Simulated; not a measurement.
**CH₂BrMgSi (charge +1): density, localisation and related maps**

Input

```
crystal:
  periodic: [false, false, false]
  atoms:
    - {symbol: C, position_ang: [1.462696, 1.166939, -1.222418]}
    - {symbol: Br, position_ang: [-1.667523, 0.333352, -0.931845]}
    - {symbol: Mg, position_ang: [-0.190192, 1.610757, -2.435237]}
    - {symbol: Si, position_ang: [0.528052, 0.811113, 0.333772]}
    - {symbol: H, position_ang: [1.737781, 0.248244, -1.775425]}
    - {symbol: H, position_ang: [2.357825, 1.781608, -1.086838]}
basis:
  gaussian: {orbitals: def2-TZVPD}
total_charge: 1
magnetization: {spin_polarized: false, initial_magnetization: 0}
hamiltonian: {xc: {name: PBE0}}
output: {forces: true, orbitals: {seedname: orbitals}}
```

Launched as:

```sh
dft run input.yaml --threads 2 --pin off --max-ram 4350MiB --events-out events.jsonl --progress --plain --runs-dir runs
```

Geometry: B3LYP/6-31G*.

Computed with isolated molecule in a Gaussian basis; Kohn-Sham density functional theory, functional PBE0.

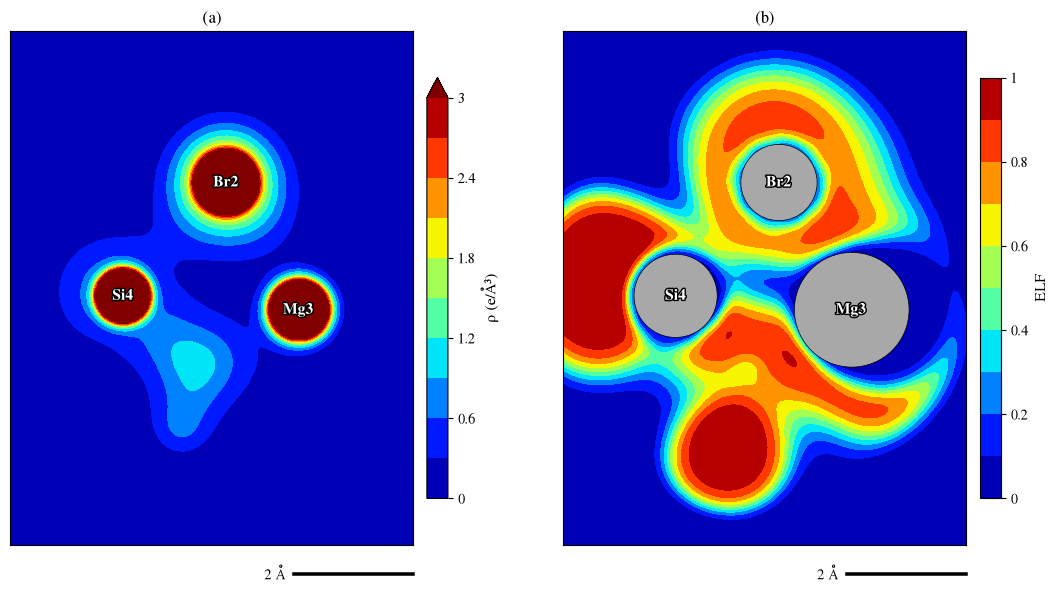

Figure 1. (a) total electron density; (b) ELF on the plane of atoms Br2, Mg3 and Si4. Grey discs cover the atomic cores in the ELF map.

What do the fields say about this system?

- The section cuts through Br, Mg and Si sites.
- Mg–Br (2.46 Å): ρ at the midpoint is about 0.41 e/Å³; the ELF peaks at about 0.80 in the valence shell of Br, 1.1 Å from its nucleus, and falls to about 0.05 next to Mg: a closed-shell, largely ionic contact.
- Si–Br (2.58 Å): the density is about 0.41 e/Å³ at the midpoint, with its minimum of 0.35 e/Å³ about 1.0 Å from Si; the ELF peaks at about 0.80 between the atoms, as expected for a shared but strongly polarised pair.
- Mg–Si (2.97 Å): ρ is about 0.25 e/Å³ halfway; the ELF peaks at about 0.60 in the valence shell of Si, 1.1 Å from its nucleus, and is about 0.45 at the midpoint.

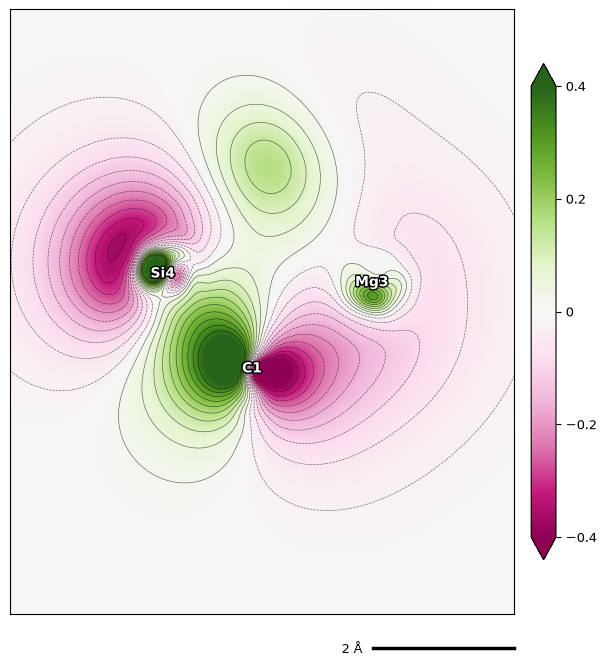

Figure 2. One frontier orbital on the plane of atoms C1, Si4 and Mg3 (values in Å⁻³ᐟ²; the overall sign is arbitrary).

Which orbital is it: HOMO or LUMO?

The HOMO, at −11.40 eV. Its weight (Hirshfeld) is mainly on Si4 (about 50 %), C1 (about 25 %), Br2 (about 10 %) and Mg3 (about 10 %).

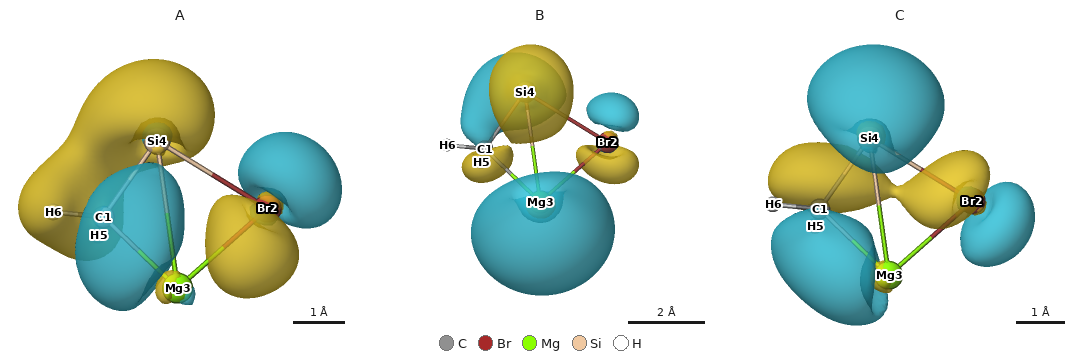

Figure 3. Three frontier orbitals at ±0.08 Å⁻³ᐟ² (yellow and cyan are the two phases), in no order.

Order the three orbitals by energy and name them.

A is the HOMO−1 (−12.90 eV). By Hirshfeld shares it lies mainly on C1 (about 35 %), Br2 (about 25 %), Si4 (about 25 %) and Mg3 (about 10 %). C is the HOMO (−11.40 eV). It lies mainly on Si4 (about 50 %), C1 (about 25 %), Br2 (about 10 %) and Mg3 (about 10 %). B is the LUMO (−7.56 eV). By Hirshfeld shares it lies mainly on Mg3 (about 65 %), Si4 (about 25 %) and Br2 (about 5 %).

What is the HOMO–LUMO gap?

3.84 eV between the orbital energies.

Timing: the run behind this (6 atoms in its input) needed 7.2 s (wall time) on 2 threads of Arm Neoverse V2. The host was shared, and the program was a development build.
